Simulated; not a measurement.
Geometry relaxation of SiHClF

SiHClF, multiplicity 2, computed with wB97X-V/def2-SVP, UKS.

Figures and captions count atoms from 1; the log counts them from 0 in places.

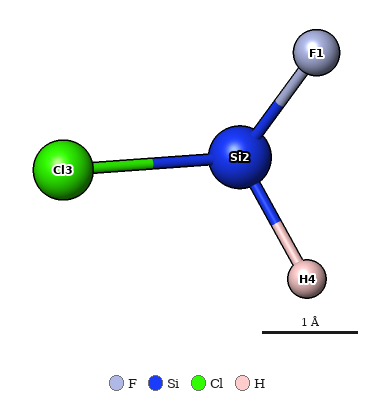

**Figure 1.** The input geometry (ball-and-stick view, seen at a tilt; atoms are numbered from 1 in the order of the input).

### Results in brief

```csv
quantity,value
outcome,converged
total energy,−849.715229 hartree
basis functions,55
largest force,0.005 eV/Å
⟨S²⟩,0.752
SCF solution under orbital rotations,stable
dipole moment,1.47 D
hardware,"1 thread of Arm Neoverse V1, 24 GiB of memory available, shared host"
wall time,41 s
peak memory,0.21 GiB
```

### Input
```yaml
crystal:
  periodic: [false, false, false]
  atoms:
    - {symbol: F, position_ang: [-0.339600, -0.621400, 1.420100]}
    - {symbol: Si, position_ang: [0.095900, -0.000200, 0.037800]}
    - {symbol: Cl, position_ang: [-1.157500, -0.656000, -1.401500]}
    - {symbol: H, position_ang: [1.484600, -0.363000, -0.254200]}
basis:
  gaussian: {orbitals: def2-SVP}
total_charge: 0
magnetization: {spin_polarized: true, initial_magnetization: 1}
hamiltonian: {xc: {name: wB97X-V}}
relax: {}
```

Command:
```bash
dft run run.yaml --threads 1 --pin off --max-ram 3480MiB --events-out events.jsonl --progress --plain --runs-dir runs
```

### Output
```
The last accepted step is kept in runs//last_step.txt (removed where the run ends without a failure and the disk answers)
Functional definition: wB97X-V
  name "wB97X-V"
  parameter omega = 0.3/bohr
  parameter cx = 0.167
  parameter cx1 = 0.603
  parameter cx2 = 1.194
  parameter css0 = 0.556
  parameter css1 = -0.257
  parameter cos0 = 1.219
  parameter cos1 = -1.850
  parameter b = 6.0
  parameter c = 0.01
  exchange = spin_sum(e_x_unif_sr(omega)*poly(b97_u_x, 1 - cx, cx1, cx2)) + cx*exact_x_sr(omega) + exact_x_lr(omega)
  correlation = spin_sum(e_c_pw_same_spin*poly(b97_u_same, css0, css1))
      + integral(e_c_pw_opposite_spin*poly(b97_u_opposite, cos0, cos1)) + vv10(b, c)
537 factors; integrals over basis functions are off by at most 2.3e-4 eV
189 factors; integrals over basis functions are off by at most 6.5e-7 eV
mean field evaluation 1: about -23120.2605 eV, gradient 2.0e1 eV
mean field evaluation 2: about -23120.3385 eV, gradient 2.3e1 eV
mean field evaluation 4: about -23121.8403 eV, gradient 6.7e-1 eV
mean field evaluation 8: about -23121.8482 eV, gradient 1.6e-2 eV
mean field evaluation 16: about -23121.8482 eV, gradient 2.4e-5 eV
mean field -23121.84824656 eV, -849.7122505093 hartree, gradient 2.4e-5 eV, S^2 0.751453; 0 other end points of the search recorded, 0 dependent functions left out
the calculation of the forces begins
reference -23121.84824612 eV, -849.7122504933 hartree; 21, 20 occupied and 34, 35 virtual orbitals, 537 factors
relax step   1: F+E_penalty+E_count = -23121.84824656 eV  Δ(F+E_penalty+E_count) = +0.000e0 eV  max|allowed force component| = 1.581e0 eV/Å  Δτ_max = 0.0000 Å  (26 SCF iters, accepted)
these checks for a lower state are left out or cut short: starts, cluster_reference, orbital_swaps, neighbouring_geometries, increment
537 factors; integrals over basis functions are off by at most 2.5e-4 eV
189 factors; integrals over basis functions are off by at most 6.9e-7 eV
mean field -23121.90756132 eV, -849.7144302867 hartree, gradient 1.2e-5 eV, S^2 0.751909; 0 other end points of the search recorded, 0 dependent functions left out
the calculation of the forces begins
reference -23121.90756081 eV, -849.7144302681 hartree; 21, 20 occupied and 34, 35 virtual orbitals, 537 factors
relax step   2: F+E_penalty+E_count = -23121.90756132 eV  Δ(F+E_penalty+E_count) = -5.931e-2 eV  max|allowed force component| = 9.021e-1 eV/Å  Δτ_max = 0.0816 Å  (31 SCF iters, accepted)
these checks for a lower state are left out or cut short: starts, cluster_reference, orbital_swaps, neighbouring_geometries, increment
537 factors; integrals over basis functions are off by at most 2.6e-4 eV
189 factors; integrals over basis functions are off by at most 6.9e-7 eV
mean field -23121.92793482 eV, -849.7151789990 hartree, gradient 3.7e-5 eV, S^2 0.751798; 0 other end points of the search recorded, 0 dependent functions left out
the calculation of the forces begins
reference -23121.92793433 eV, -849.7151789808 hartree; 21, 20 occupied and 34, 35 virtual orbitals, 537 factors
relax step   3: F+E_penalty+E_count = -23121.92793482 eV  Δ(F+E_penalty+E_count) = -2.037e-2 eV  max|allowed force component| = 2.801e-1 eV/Å  Δτ_max = 0.0360 Å  (28 SCF iters, accepted)
these checks for a lower state are left out or cut short: starts, cluster_reference, orbital_swaps, neighbouring_geometries, increment
537 factors; integrals over basis functions are off by at most 2.5e-4 eV
189 factors; integrals over basis functions are off by at most 6.9e-7 eV
mean field evaluation 32: about -23121.9292 eV, gradient 3.7e-4 eV
mean field -23121.92916058 eV, -849.7152240447 hartree, gradient 8.7e-6 eV, S^2 0.751807; 0 other end points of the search recorded, 0 dependent functions left out
the calculation of the forces begins
reference -23121.92916008 eV, -849.7152240265 hartree; 21, 20 occupied and 34, 35 virtual orbitals, 537 factors
relax step   4: F+E_penalty+E_count = -23121.92916058 eV  Δ(F+E_penalty+E_count) = -1.226e-3 eV  max|allowed force component| = 8.060e-2 eV/Å  Δτ_max = 0.0045 Å  (28 SCF iters, accepted)
these checks for a lower state are left out or cut short: starts, cluster_reference, orbital_swaps, neighbouring_geometries, increment
537 factors; integrals over basis functions are off by at most 2.5e-4 eV
189 factors; integrals over basis functions are off by at most 6.9e-7 eV
mean field -23121.92928353 eV, -849.7152285631 hartree, gradient 8.1e-5 eV, S^2 0.751806; 0 other end points of the search recorded, 0 dependent functions left out
the calculation of the forces begins
reference -23121.92928303 eV, -849.7152285449 hartree; 21, 20 occupied and 34, 35 virtual orbitals, 537 factors
relax step   5: F+E_penalty+E_count = -23121.92928353 eV  Δ(F+E_penalty+E_count) = -1.230e-4 eV  max|allowed force component| = 4.729e-3 eV/Å  Δτ_max = 0.0020 Å  (22 SCF iters, accepted)
```

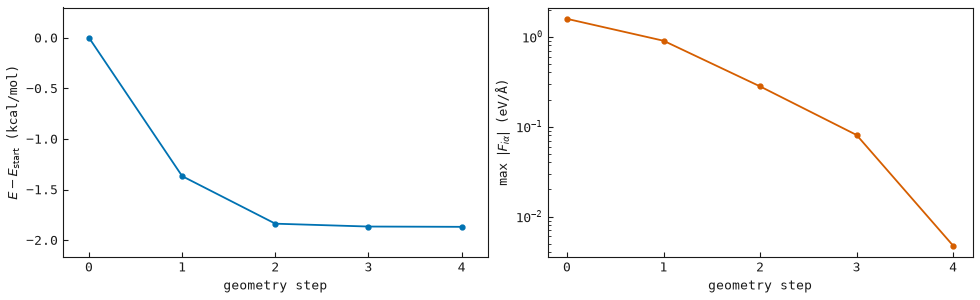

**Figure 2.** Progress of the relaxation, step by step (the first geometry is step 0 here and step 1 in the log).

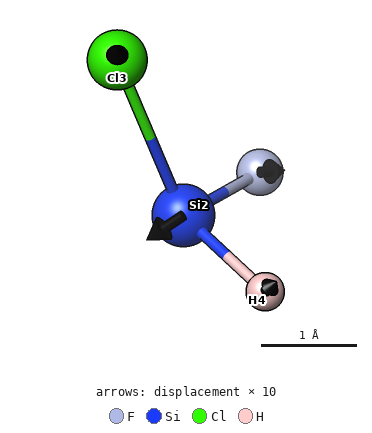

**Figure 3.** The starting structure with the displacements as black arrows, magnified 10 times (ball-and-stick view, seen at a tilt). The two geometries are laid on each other by the best rigid fit. After 4 geometry steps the energy has fallen by 1.87 kcal/mol. Largest force component: 1.6 eV/Å at the start, 0.0047 eV/Å at the end. The atom that moves furthest after the best rigid fit is Si2 (0.051 Å). By element the largest moves are Si 0.051 Å, F 0.035 Å, Cl 0.029 Å, H 0.023 Å. Distances before and after: F1–Si2 1.577 → 1.624 Å, Si2–Cl3 2.018 → 2.058 Å, Si2–H4 1.465 → 1.496 Å. Among the angles that change: Cl3–Si2–H4 111.5° → 108.5°, F1–Si2–H4 109.8° → 107.5°. (Atoms are counted from 1 in the order of the input.)

```
537 factors; integrals over basis functions are off by at most 2.5e-4 eV
189 factors; integrals over basis functions are off by at most 6.9e-7 eV
mean field -23121.92928353 eV, -849.7152285631 hartree, gradient 8.1e-5 eV, S^2 0.751806; 1 other end points of the search recorded, 0 dependent functions left out
the calculation of the forces begins
reference -23121.92928303 eV, -849.7152285449 hartree; 21, 20 occupied and 34, 35 virtual orbitals, 537 factors
Total energy: -23121.92928303 eV, -849.7152285449 hartree
Atom 0 at    -0.336391    -0.639030     1.450859 Å, force     0.003304    -0.000363    -0.002892 eV/Å
Atom 1 at     0.089559     0.049925     0.043582 Å, force     0.000281     0.001221    -0.001536 eV/Å
Atom 2 at    -1.157677    -0.668843    -1.426978 Å, force    -0.002115    -0.000349    -0.000301 eV/Å
Atom 3 at     1.487910    -0.382652    -0.265263 Å, force    -0.001471    -0.000510     0.004729 eV/Å
Dipole moment:     0.226777     0.194375    -0.064246 e Å
```

### Trajectory as extended XYZ (Å, eV, eV/Å), 5 frames, from step=1 to step=5
```
4
Properties=species:S:1:pos:R:3:forces:R:3 step=1 energy=-23121.84825
F    -0.3396   -0.6214    1.4201   -0.4267  -0.8568   1.5789
Si    0.0959   -0.0002    0.0378    0.3861   1.5807  -0.8406
Cl   -1.1575   -0.6560   -1.4015   -0.4457  -0.3835  -0.6141
H     1.4846   -0.3630   -0.2542    0.4862  -0.3405  -0.1242
4
Properties=species:S:1:pos:R:3:forces:R:3 step=2 energy=-23121.90756
F    -0.3323   -0.6427    1.4323   -0.2286  -0.2928   0.8139
Si    0.0886    0.0758    0.0667    0.1025   0.0470  -0.9021
Cl   -1.1333   -0.6769   -1.4182   -0.0425   0.1326   0.0330
H     1.4603   -0.3968   -0.2785    0.1686   0.1132   0.0552
4
Properties=species:S:1:pos:R:3:forces:R:3 step=3 energy=-23121.92793
F    -0.3346   -0.6358    1.4524   -0.0544  -0.1128   0.1661
Si    0.0888    0.0452    0.0478    0.0221   0.1005  -0.2801
Cl   -1.1605   -0.6686   -1.4325    0.0675   0.0231   0.0961
H     1.4898   -0.3814   -0.2655   -0.0352  -0.0107   0.0179
4
Properties=species:S:1:pos:R:3:forces:R:3 step=4 energy=-23121.92916
F    -0.3363   -0.6381    1.4518   -0.0092  -0.0284   0.0356
Si    0.0893    0.0488    0.0452    0.0077   0.0200  -0.0806
Cl   -1.1581   -0.6688   -1.4287    0.0193   0.0089   0.0316
H     1.4885   -0.3824   -0.2661   -0.0178  -0.0006   0.0134
4
Properties=species:S:1:pos:R:3:forces:R:3 step=5 energy=-23121.92928
F    -0.3364   -0.6390    1.4509    0.0033  -0.0004  -0.0029
Si    0.0896    0.0499    0.0436    0.0003   0.0012  -0.0015
Cl   -1.1577   -0.6688   -1.4270   -0.0021  -0.0003  -0.0003
H     1.4879   -0.3827   -0.2653   -0.0015  -0.0005   0.0047
```

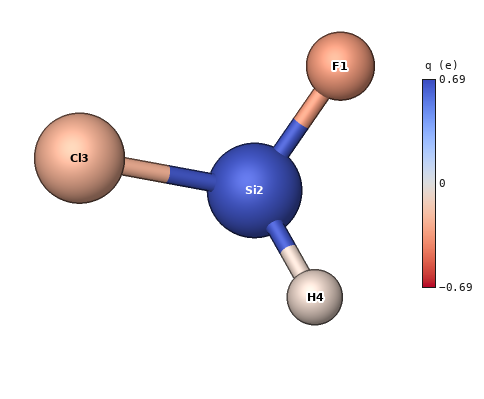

**Figure 4.** Mulliken charges, as the colour of each atom (ball-and-stick view, seen at a tilt; atoms are numbered from 1 in the order of the input). By element: F −0.33, Si +0.65, Cl −0.25 and H −0.07 e.
